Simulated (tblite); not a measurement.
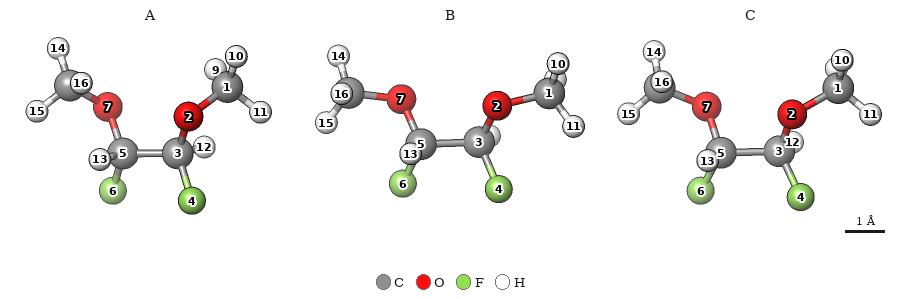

3 geometries from one relaxation of C$_{4}$H$_{8}$F$_{2}$O$_{2}$, in shuffled order. A ball-and-stick model, seen at a tilt.

The calculation used GFN2-xTB geometry optimisation, gas phase (tblite). 

Question: Order the frames from highest to lowest energy.

Answer: A, C, B. They are steps 0, 35, 102, at +65.6 kJ/mol, +8.93 kJ/mol relative to the last. Over 102 geometry steps the energy falls by 65.6 kJ/mol. The largest moves after the best rigid fit, 1.08 Å, are those of H atoms. Largest moves by element: H 1.08 Å, C 0.60 Å, F 0.56 Å, O 0.48 Å. Some distances before and after: C–C 1.484 → 1.533 Å, C–O 1.394 → 1.362 Å, C–H 1.120 → 1.093 Å, C–O 1.401 → 1.421 Å. Bond angles that change, for instance: C–O–C 105.1° → 114.3°, O–C–H 106.5° → 113.7°, F–C–H 110.8° → 105.8°. Groups turn about C–O by about 50°, C–O by about 45°. Cost: 0.86 s on 1 thread of Arm Neoverse N1 (shared host).
